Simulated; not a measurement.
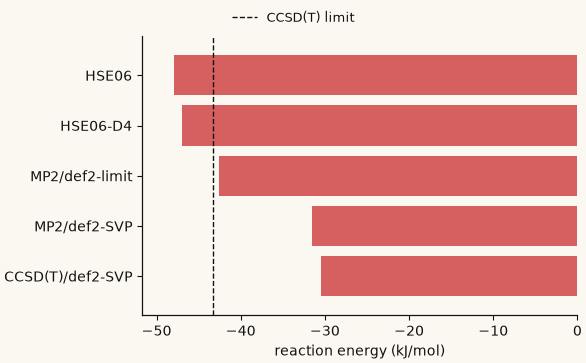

Electronic reaction energy of C₄H₁₁N (CC(C)CN) + CH₆FNSi (CN[SiH2]F) → C₂H₈FNSi (CN[SiH](C)F) + C₃H₉N (CCCN) (SMILES in brackets) at several levels (functionals in def2-TZVPP unless a basis is named), isolated molecules at PBE0-D4 triple-zeta geometries, minima by their frequencies, no zero-point or thermal terms. The line is frozen-core CCSD(T) at the basis limit (MP2 extrapolated from triple and quadruple zeta, plus CCSD(T) less MP2 in a smaller set). No dispersion term is added to HSE06. The distance of MP2/def2-SVP and CCSD(T)/def2-SVP to the limit includes basis error.

### What do zero-point energy and temperature add?

Zero-point change 1.0 kJ/mol; at 298.15 K and 1 bar the CCSD(T) limit plus thermal terms gives an enthalpy of reaction of −40.6 and a free energy of −44.6 kJ/mol (harmonic PBE0-D4 modes, ideal gas).

### Give the values.

```tsv
level	kJ/mol	less CCSD(T) limit
HSE06	−47.9	−4.6
HSE06-D4	−47.0	−3.7
MP2/def2-limit	−42.6	0.7
MP2/def2-SVP	−31.5	11.8
CCSD(T)/def2-SVP	−30.5	12.8
CCSD(T) limit	−43.3	0.0
```

Caveats: one conformer of each flexible molecule.
